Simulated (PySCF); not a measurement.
Geometry relaxation, with input and output: CO

CO, computed with PBE0/def2-TZVP, RKS, dispersion D4 (PySCF 2.14.0).

The atoms were displaced at random from an optimised geometry. Figures and captions count atoms from 1; the log counts them from 0 in places.

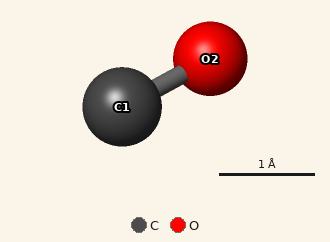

*The structure as given in the input (ball-and-stick view, seen at an oblique angle; atoms are numbered from 1 in the order of the input).*

Bond lengths as drawn: C–O 1.18 Å.

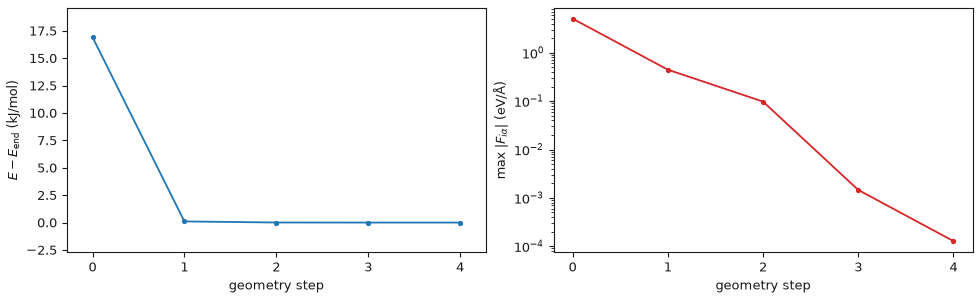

*Progress of the relaxation, step by step (steps are counted from 0).*

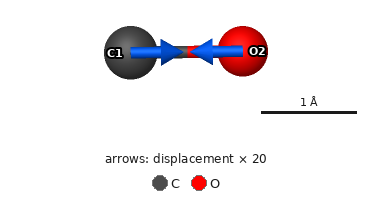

*The starting structure with the displacements as blue arrows, magnified 20 times (ball-and-stick view, seen at a tilt). The two geometries are laid on each other by the best rigid fit.*

The largest moves after the best rigid fit, 0.028 Å, are those of C1 and O2. Largest moves by element: O 0.028 Å, C 0.028 Å. Distances before and after: C1–O2 1.180 → 1.123 Å. After 4 geometry steps the energy has fallen by 16.9 kJ/mol. Largest force component: 5.1 eV/Å at the start, 0.00013 eV/Å at the end. (Atoms are counted from 1 in the order of the input.)

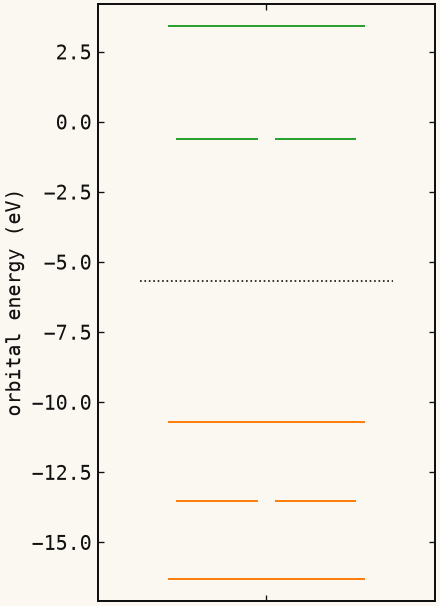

*Orbital energies near the frontier; the dotted line parts filled from empty levels, and levels within 0.02 eV of each other stand side by side.*

Highest filled −10.71 eV, lowest empty −0.62 eV, 10.09 eV apart.

The input and output of the run follow.

**Input (run.py)**
```python
# [C-]#[O+]
from pyscf import gto, dft
from pyscf.geomopt.geometric_solver import kernel as optimise

system = gto.M(
    atom='start.xyz',
    verbose=3,
    basis='def2-tzvp',
    spin=0,
    max_memory=1860,
    charge=0,
)

ks = dft.RKS(system, xc='pbe0')
ks = ks.density_fit(auxbasis='def2-universal-jkfit')
ks.max_cycle = 100
ks.grids.level = 4
ks.conv_tol = 1e-09
ks.disp = 'd4'
converged, mol_eq = optimise(ks, maxsteps=100)
print('converged:', converged)
print(mol_eq.tostring())

ks.reset(mol_eq)
system = mol_eq
ks.kernel()
energy = ks.e_tot
print(f'total energy: {energy:.8f} hartree')
```

**File start.xyz**
```
2

C      0.513690    -0.138455     0.238024
O     -0.509141     0.118415    -0.290338
```

Launch command:
```bash
OMP_NUM_THREADS=1 python run.py
```

**Log**
```
#|     Arguments passed to driver run_optimizer():      |#
customengine              <pyscf.geomopt.geometric_solver.PySCFEngine object>
maxiter                   100
----------------------------------------------------------
Custom engine selected.
Bonds will be generated from interatomic distances less than 1.20 times sum of covalent radii
6 internal coordinates being used (instead of 6 Cartesians)
Internal coordinate system (atoms numbered from 1):
Distance 1-2
Translation-X 1-2
Translation-Y 1-2
Translation-Z 1-2
Rotation-A 1-2
Rotation-B 1-2
Rotation-C 1-2
<class 'geometric.internal.Distance'> : 1
<class 'geometric.internal.TranslationX'> : 1
<class 'geometric.internal.TranslationY'> : 1
<class 'geometric.internal.TranslationZ'> : 1
<class 'geometric.internal.RotationA'> : 1
<class 'geometric.internal.RotationB'> : 1
<class 'geometric.internal.RotationC'> : 1
> ===== Optimization Info: ====
> Job type: Energy minimization
> Maximum number of optimization cycles: 100
> Initial / maximum trust radius (Angstrom): 0.100 / 0.300
> Convergence Criteria:
> Will converge when all 5 criteria are reached:
>  |Delta-E| < 1.00e-06
>  RMS-Grad  < 3.00e-04
>  Max-Grad  < 4.50e-04
>  RMS-Disp  < 1.20e-03
>  Max-Disp  < 1.80e-03
> === End Optimization Info ===

Geometry optimization cycle 1
Cartesian coordinates (Angstrom)
 Atom        New coordinates             dX        dY        dZ
   C   0.513690  -0.138455   0.238024    0.000000  0.000000  0.000000
   O  -0.509141   0.118415  -0.290338    0.000000  0.000000  0.000000

WARN: Mole.unit (angstrom) is changed to Bohr

converged SCF energy = -113.224840952191
--------------- DFRKS_Scanner gradients ---------------
         x                y                z
0 C     0.0987006688    -0.0247871772     0.0509859946
1 O    -0.0987016830     0.0247844035    -0.0509861374
----------------------------------------------
cycle 1: E = -113.224840952  dE = -113.225  norm(grad) = 0.160971
Step    0 : Gradient = 1.138e-01/1.138e-01 (rms/max) Energy = -113.2248409522
Hessian Eigenvalues: 5.00000e-02 5.00000e-02 5.00000e-02 ... 5.00000e-02 5.00000e-02 1.15810e+00

Geometry optimization cycle 2
Cartesian coordinates (Angstrom)
 Atom        New coordinates             dX        dY        dZ
   C   0.491145  -0.132798   0.226370   -0.022545  0.005657 -0.011654
   O  -0.486575   0.112817  -0.278681    0.022566 -0.005598  0.011657
converged SCF energy = -113.231246126551
--------------- DFRKS_Scanner gradients ---------------
         x                y                z
0 C     0.0086956331    -0.0021845201     0.0044919674
1 O    -0.0086966150     0.0021819627    -0.0044922114
----------------------------------------------
cycle 2: E = -113.231246127  dE = -0.00640517  norm(grad) = 0.0141822
Step    1 : Displace = 2.601e-02/2.601e-02 (rms/max) Trust = 1.000e-01 (=) Grad = 1.003e-02/1.003e-02 (rms/max) E (change) = -113.2312461266 (-6.405e-03) Quality = 1.145
Hessian Eigenvalues: 5.00000e-02 5.00000e-02 5.00000e-02 ... 5.00000e-02 5.00000e-02 1.05607e+00

Geometry optimization cycle 3
Cartesian coordinates (Angstrom)
 Atom        New coordinates             dX        dY        dZ
   C   0.488972  -0.132251   0.225244   -0.002173  0.000547 -0.001126
   O  -0.484379   0.112329  -0.277550    0.002196 -0.000488  0.001132
converged SCF energy = -113.231283647102
--------------- DFRKS_Scanner gradients ---------------
         x                y                z
0 C    -0.0019043057     0.0004784198    -0.0009835644
1 O     0.0019033403    -0.0004809756     0.0009833684
----------------------------------------------
cycle 3: E = -113.231283647  dE = -3.75206e-05  norm(grad) = 0.00310543
Step    2 : Displace = 2.513e-03/2.513e-03 (rms/max) Trust = 1.414e-01 (+) Grad = 2.196e-03/2.196e-03 (rms/max) E (change) = -113.2312836471 (-3.752e-05) Quality = 0.788
Hessian Eigenvalues: 4.99997e-02 5.00000e-02 5.00000e-02 ... 5.00000e-02 5.00000e-02 1.28732e+00

Geometry optimization cycle 4
Cartesian coordinates (Angstrom)
 Atom        New coordinates             dX        dY        dZ
   C   0.489367  -0.132349   0.225446    0.000395 -0.000098  0.000202
   O  -0.484758   0.112470  -0.277748   -0.000379  0.000141 -0.000199
converged SCF energy = -113.231285491407
--------------- DFRKS_Scanner gradients ---------------
         x                y                z
0 C     0.0000274556    -0.0000069933     0.0000143103
1 O    -0.0000284227     0.0000044404    -0.0000145108
----------------------------------------------
cycle 4: E = -113.231285491  dE = -1.84431e-06  norm(grad) = 4.52286e-05
Step    3 : Displace = 4.513e-04/4.513e-04 (rms/max) Trust = 2.000e-01 (+) Grad = 3.198e-05/3.222e-05 (rms/max) E (change) = -113.2312854914 (-1.844e-06) Quality = 0.985
Hessian Eigenvalues: 4.99936e-02 5.00000e-02 5.00000e-02 ... 5.00000e-02 5.00000e-02 1.30611e+00

Geometry optimization cycle 5
Cartesian coordinates (Angstrom)
 Atom        New coordinates             dX        dY        dZ
   C   0.489367  -0.132347   0.225443   -0.000001  0.000002 -0.000003
   O  -0.484737   0.112522  -0.277741    0.000021  0.000051  0.000007
converged SCF energy = -113.231285491697
--------------- DFRKS_Scanner gradients ---------------
         x                y                z
0 C    -0.0000004070    -0.0000000612    -0.0000000811
1 O    -0.0000005669    -0.0000024896    -0.0000001176
----------------------------------------------
cycle 5: E = -113.231285492  dE = -2.89646e-10  norm(grad) = 2.5902e-06
Step    4 : Displace = 6.441e-06/6.441e-06 (rms/max) Trust = 2.828e-01 (+) Grad = 1.832e-06/2.556e-06 (rms/max) E (change) = -113.2312854917 (-2.896e-10) Quality = 0.550
Hessian Eigenvalues: 4.99936e-02 5.00000e-02 5.00000e-02 ... 5.00000e-02 5.00000e-02 1.30611e+00
Converged! =D

converged: True
C           0.48936657       -0.13234688        0.22544316
O          -0.48473667        0.11252181       -0.27774097
converged SCF energy = -113.231285491703
total energy: -113.23128549 hartree
```

**Trajectory as extended XYZ (Å, eV, eV/Å), 5 frames, from step=0 to step=4**
```
2
Properties=species:S:1:pos:R:3:forces:R:3 step=0 energy=-3081.00488
C     0.5137   -0.1385    0.2380   -5.0754   1.2746  -2.6218
O    -0.5091    0.1184   -0.2903    5.0754  -1.2745   2.6218
2
Properties=species:S:1:pos:R:3:forces:R:3 step=1 energy=-3081.17917
C     0.4911   -0.1328    0.2264   -0.4471   0.1123  -0.2310
O    -0.4866    0.1128   -0.2787    0.4472  -0.1122   0.2310
2
Properties=species:S:1:pos:R:3:forces:R:3 step=2 energy=-3081.18019
C     0.4890   -0.1323    0.2252    0.0979  -0.0246   0.0506
O    -0.4844    0.1123   -0.2776   -0.0979   0.0247  -0.0506
2
Properties=species:S:1:pos:R:3:forces:R:3 step=3 energy=-3081.18024
C     0.4894   -0.1323    0.2254   -0.0014   0.0004  -0.0007
O    -0.4848    0.1125   -0.2777    0.0015  -0.0002   0.0007
2
Properties=species:S:1:pos:R:3:forces:R:3 step=4 energy=-3081.18024
C     0.4894   -0.1323    0.2254    0.0000   0.0000   0.0000
O    -0.4847    0.1125   -0.2777    0.0000   0.0001   0.0000
```

**Key numbers**

- outcome: converged
- total energy: −113.231285 hartree
- dispersion energy: −0.000316 hartree
- basis functions: 62
- HOMO: −10.71 eV
- LUMO: −0.62 eV
- dipole moment: 0.13 D
- hardware: 1 thread of Arm Neoverse V1, 24 GiB of memory available, shared host
- wall time: 12 s
- peak memory: 0.55 GiB
